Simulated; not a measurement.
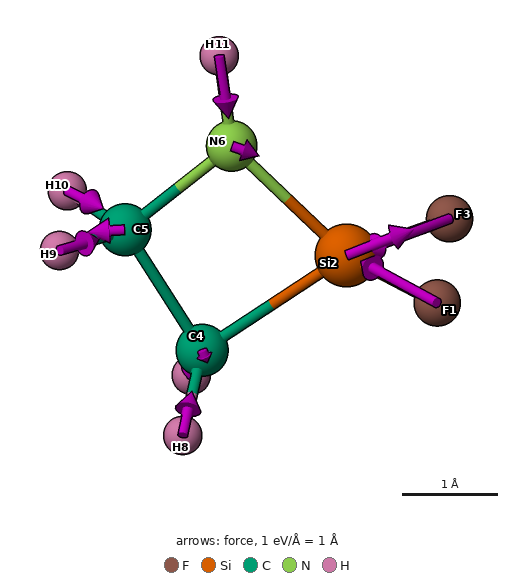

Starting geometry of C$_{2}$H$_{5}$F$_{2}$NSi with the computed forces as purple arrows. A ball-and-stick model, seen at a tilt.

The start comes from PBE-D4/def2-SVP.

Method: RKS PBE0-D4/def2-TZVP. Set-up: force threshold 0.005 eV/Å; at most 150 steps.

### What follows when this structure is relaxed?

It isn't relaxed: the largest force vector, on F atoms, is 1.43 eV/Å. The final displacements follow the starting forces only in part (cosine between the two patterns 0.80). The largest moves after the best rigid fit, 0.057 Å, are those of F atoms. Largest moves by element: F 0.057 Å, H 0.033 Å, Si 0.017 Å, N 0.013 Å, C 0.012 Å. Among the contacts that change: F–Si 1.632 → 1.588 Å, N–Si 1.709 → 1.681 Å, C–Si 1.874 → 1.852 Å, C–H 1.114 → 1.094 Å. After 5 accepted moves (6 points after the start) the energy has fallen by 0.115 eV. The largest force component goes from 1.4 to 0.0016 eV/Å. The line search rejected the trial step at point 4 of the run, counted from 0. Cost: 32 s on 4 threads of Arm Neoverse V1, on a shared host.
